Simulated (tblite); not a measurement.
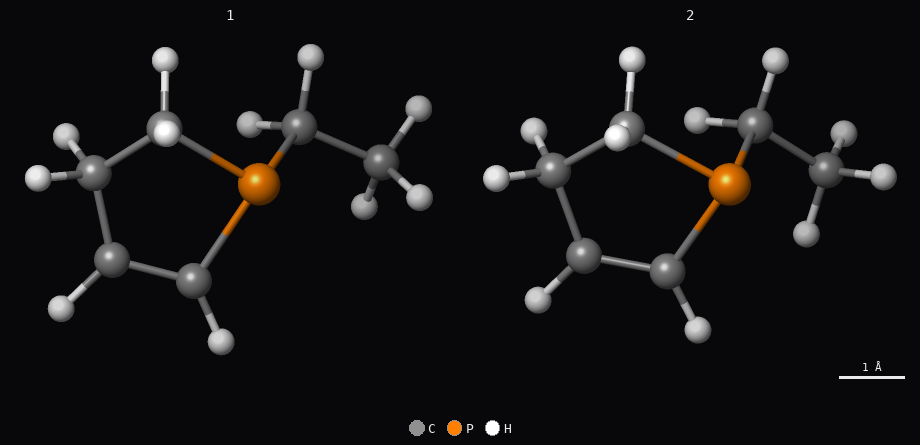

Two geometries of C6H11P, drawn at one scale. One is the start of a relaxation, the other its converged end. The picture is a ball-and-stick view, seen at a tilt.

These are results of tblite 0.8.0, GFN2-xTB geometry optimisation, gas phase, not measurements. 

Q: Which geometry has the lower energy?

A: Structure 2 is the relaxed one. An H atom moves most after the best rigid fit: 0.83 Å. By element the largest moves are H 0.83 Å, P 0.36 Å, C 0.28 Å. Near-neighbour distances that change, for instance: C–C 1.475 → 1.534 Å, C–C 1.439 → 1.496 Å, C–P 1.871 → 1.824 Å, C–H 1.136 → 1.093 Å. Bond angles that change, for instance: C–P–C 112.5° → 97.4°, C–P–C 112.2° → 98.9°, P–C–C 100.1° → 108.9°. Groups turn about C–C by about 30°. After 88 geometry steps the energy has fallen by 102.2 kJ/mol. Cost: 0.57 s on 1 thread of Arm Neoverse V1, on a shared host.
